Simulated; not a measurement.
# Calculations on C₂H₈FOPSi

**1. Relaxation**

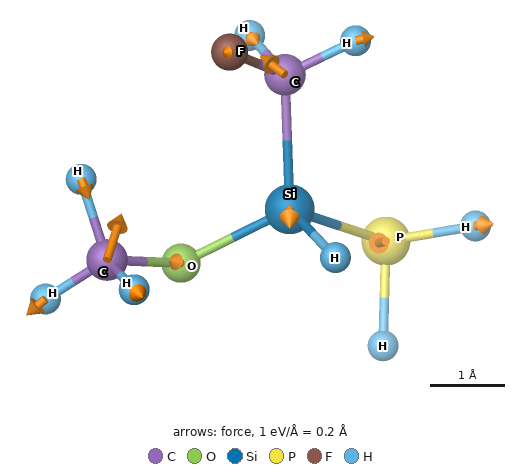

Starting geometry of C2H8FOPSi with the computed forces as orange arrows. A ball-and-stick model, seen at a tilt.

The run was meant to prepare an end point of a later path (torsion) calculation, from a guessed geometry; whether the relaxed structure still is that end point isn't judged here.

Computed with RKS PBE0-D4/def2-SVP.

The input:
```yaml
crystal:
  periodic: [false, false, false]
  atoms:
    - { symbol: C, position_ang: [-0.0872, -1.5391, 1.6435] }
    - { symbol: O, position_ang: [-0.8041, -1.0066, 0.4762] }
    - { symbol: Si, position_ang: [-0.0105, 0.0465, -0.5386] }
    - { symbol: P, position_ang: [-1.2564, 0.4598, -2.2536] }
    - { symbol: C, position_ang: [0.5223, 1.6343, 0.2376] }
    - { symbol: F, position_ang: [1.3881, 1.413, 1.2786] }
    - { symbol: H, position_ang: [0.8113, -2.0257, 1.3717] }
    - { symbol: H, position_ang: [-0.7649, -2.1855, 2.1253] }
    - { symbol: H, position_ang: [0.0872, -0.6674, 2.3788] }
    - { symbol: H, position_ang: [1.1984, -0.6689, -1.062] }
    - { symbol: H, position_ang: [-1.4027, -0.8802, -2.7058] }
    - { symbol: H, position_ang: [-0.314, 0.8701, -3.1462] }
    - { symbol: H, position_ang: [-0.3841, 2.206, 0.6575] }
    - { symbol: H, position_ang: [1.0036, 2.3145, -0.4341] }
basis:
  gaussian: { orbitals: def2-SVP }
hamiltonian:
  xc: pbe0
  dispersion: d4
relax:
  f_tol: 0.015
  max_steps: 40
```

Command:
```bash
dft run input.yaml --threads 2 --pin off --max-ram 3072MiB --backend cpu --events-out ev --progress --plain --runs-dir out
```

**Is this structure relaxed? If not, where do the atoms go?**

It isn't relaxed: the largest force vector, on C1, is 4.15 eV/Å. The final displacements follow the starting forces only in part (cosine between the two patterns 0.34). The atom that moves furthest after the best rigid fit is H7 (0.19 Å). Largest moves by element: H 0.19 Å, P 0.14 Å, Si 0.11 Å, O 0.09 Å, C 0.07 Å, F 0.05 Å. Among the contacts that change: Si3–P4 2.160 → 2.256 Å, P4–H12 1.361 → 1.431 Å, C1–O2 1.470 → 1.405 Å, Si3–C5 1.846 → 1.897 Å. Among the angles between lasting bonds that change: P4–Si3–H10 106.2° → 114.8°, Si3–P4–H12 100.3° → 92.7°, C1–O2–Si3 118.8° → 123.9°. The energy falls by 0.544 eV in 8 accepted moves (9 points after the start). The largest force component goes from 3.8 to 0.011 eV/Å. The line search rejected the trial step at point 3 of the run, counted from 0. Cost: 55 s on 2 threads of Arm Neoverse V1, on a shared host, peak memory 0.34 GiB.

**2. Relaxation**

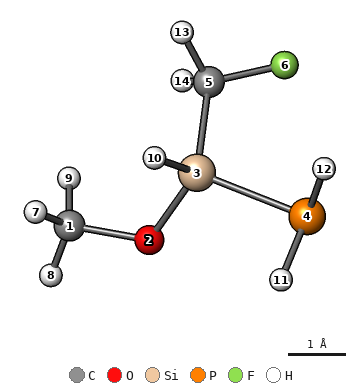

This is the input geometry for a relaxation of C2H8FOPSi. A ball-and-stick model, seen at a tilt.

The run was meant to prepare an end point of a later path (torsion) calculation, from a guessed geometry; whether the relaxed structure still is that end point isn't judged here.

Method: RKS PBE0-D4/def2-SVP.

Input
```yaml
crystal:
  periodic: [false, false, false]
  atoms:
    - { symbol: C, position_ang: [-0.0872, -1.5391, 1.6435] }
    - { symbol: O, position_ang: [-0.8041, -1.0066, 0.4762] }
    - { symbol: Si, position_ang: [-0.0105, 0.0465, -0.5386] }
    - { symbol: P, position_ang: [-1.2564, 0.4598, -2.2536] }
    - { symbol: C, position_ang: [0.5223, 1.6343, 0.2376] }
    - { symbol: F, position_ang: [-0.05644, 2.71108, -0.3852] }
    - { symbol: H, position_ang: [0.8113, -2.0257, 1.3717] }
    - { symbol: H, position_ang: [-0.7649, -2.1855, 2.1253] }
    - { symbol: H, position_ang: [0.0872, -0.6674, 2.3788] }
    - { symbol: H, position_ang: [1.1984, -0.6689, -1.062] }
    - { symbol: H, position_ang: [-1.4027, -0.8802, -2.7058] }
    - { symbol: H, position_ang: [-0.314, 0.8701, -3.1462] }
    - { symbol: H, position_ang: [1.66348, 1.76226, 0.15973] }
    - { symbol: H, position_ang: [0.2959, 1.71372, 1.28064] }
basis:
  gaussian: { orbitals: def2-SVP }
hamiltonian:
  xc: pbe0
  dispersion: d4
relax:
  f_tol: 0.015
  max_steps: 40
```

Launched with:
```bash
dft run input.yaml --threads 2 --pin off --max-ram 3072MiB --backend cpu --events-out ev --progress --plain --runs-dir out
```

Predict the outcome.

Answer. The largest moves after the best rigid fit, 0.87 Å, are those of H13 and H14. By element the largest moves are H 0.87 Å, F 0.82 Å, C 0.19 Å, P 0.14 Å, Si 0.12 Å, O 0.09 Å. Among the contacts that change: Si3–P4 2.160 → 2.248 Å, P4–H12 1.361 → 1.431 Å, C1–O2 1.470 → 1.400 Å, Si3–C5 1.846 → 1.898 Å. Among the angles between lasting bonds that change: P4–Si3–H10 106.2° → 115.6°, Si3–P4–H12 100.3° → 91.9°, C1–O2–Si3 118.8° → 124.9°. Among other motions, groups turn about Si3–C5 by about 45°, Si3–P4 by about 20°. Over 22 accepted moves (24 points after the start) the energy falls by 14.2 kcal/mol. The largest force component goes from 3.8 to 0.012 eV/Å. The line search rejected the trial steps at points 11, 18 of the run, counted from 0.

The structure at the end:

```xyz
14

C    -0.2531   -1.4801    1.7034
O    -0.7819   -0.9336    0.5280
Si    0.0781   -0.0307   -0.5725
P    -1.3479    0.3510   -2.2684
C     0.6115    1.6534    0.1224
F    -0.4791    2.4824    0.2780
H     0.6735   -2.0552    1.5170
H    -0.9950   -2.1654    2.1408
H    -0.0278   -0.7027    2.4565
H     1.3405   -0.7594   -0.9362
H    -1.0421   -0.8835   -2.9208
H    -0.3556    1.0762   -3.0018
H     1.3382    2.1320   -0.5610
H     1.1231    1.5398    1.0968
```

The end point in the same view:

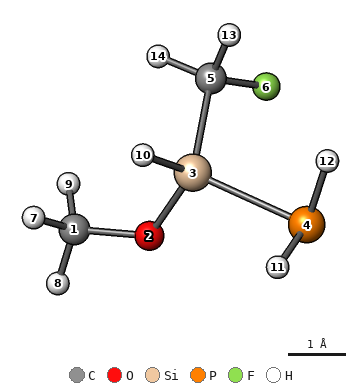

**3. Path**

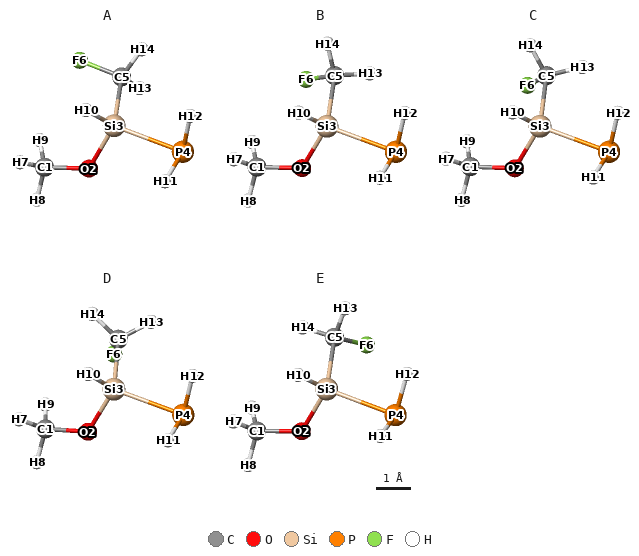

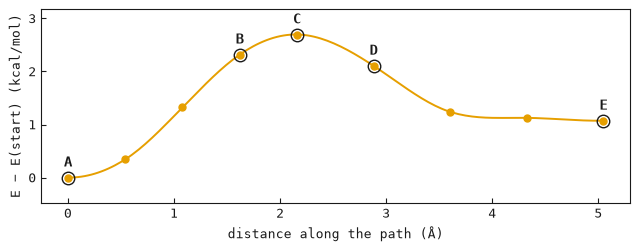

A search for the minimum-energy path of C2H8FOPSi by the nudged elastic band. Images are numbered from 0 (start) to 8 (end). Frames A to E are images 0, 3, 4, 5, 8. A ball-and-stick model, seen at a tilt.

Computed with an electronic-structure code, RKS PBE0-D4/def2-SVP. Settings: 7 movable images; climbing image; force threshold 0.05 eV/Å; iteration limit 49; starting path by image-dependent pair potential.

Question: What happens along the path, and what is the barrier?

Answer: The motion is a rotation about the Si3–C5 bond by about 135°. No bond forms or breaks between the ends. Forward barrier 2.70 kcal/mol, backward barrier 1.62 kcal/mol, with image 4 at the top; the reaction energy is +1.07 kcal/mol. The band converged in 7 iterations, with a climbing image at the top.

The run took 4.2 min on 2 threads of Arm Neoverse V1, on a shared host, peak memory 0.34 GiB.
